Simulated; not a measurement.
# Band structure of 1T-CaI₂ monolayer

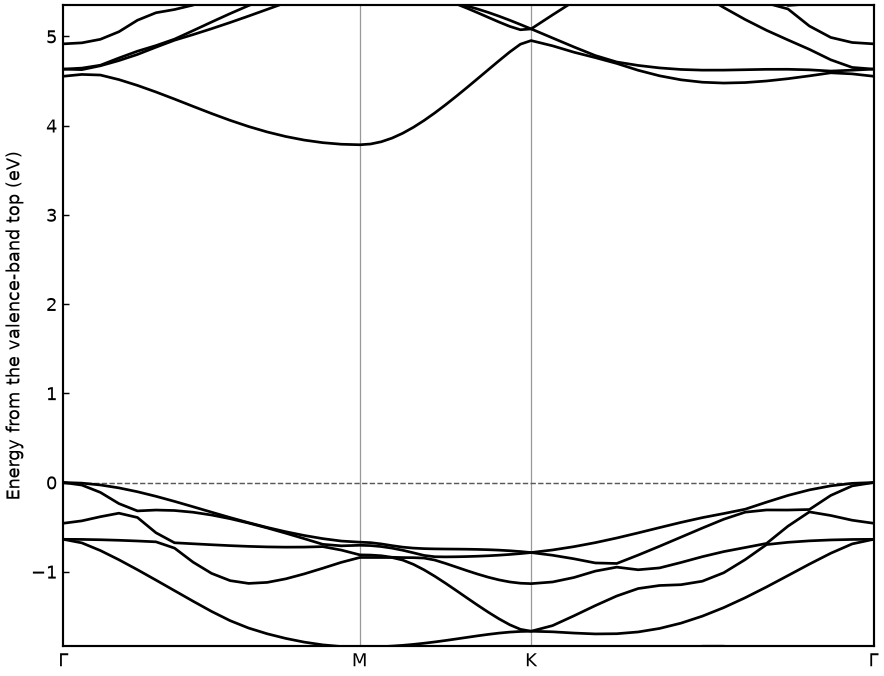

1T-CaI₂ monolayer, a = 4.441 Å in the plane. The bands below were computed with PBE (a plane-wave cutoff of 420 eV and 12 × 12 × 1 k-points). Zero is the top of the valence band.

Along this path the valence-band top lies at Γ and the conduction-band bottom at M. The gap between them is 3.79 eV and indirect; the smallest vertical gap is 4.43 eV, between M and Γ (about 25 % of the way from M). Gaps from PBE tend to fall short of measured ones, often by a third or more. Spin–orbit coupling is left out.

| point | highest filled (eV) | lowest empty (eV) | difference (eV) |
| --- | --- | --- | --- |
| Γ | 0.00 | 4.55 | 4.55 |
| M | −0.67 | 3.79 | 4.45 |
| K | −0.79 | 4.95 | 5.74 |

Cost of the run (SCF, bands and DOS, PBE-D3(BJ), CaI2, 3 atoms, k-mesh 12×12×1, cutoff 420 eV): 21 s of wall time on 2 threads of Intel Xeon Platinum 8488C (Sapphire Rapids), shared host.
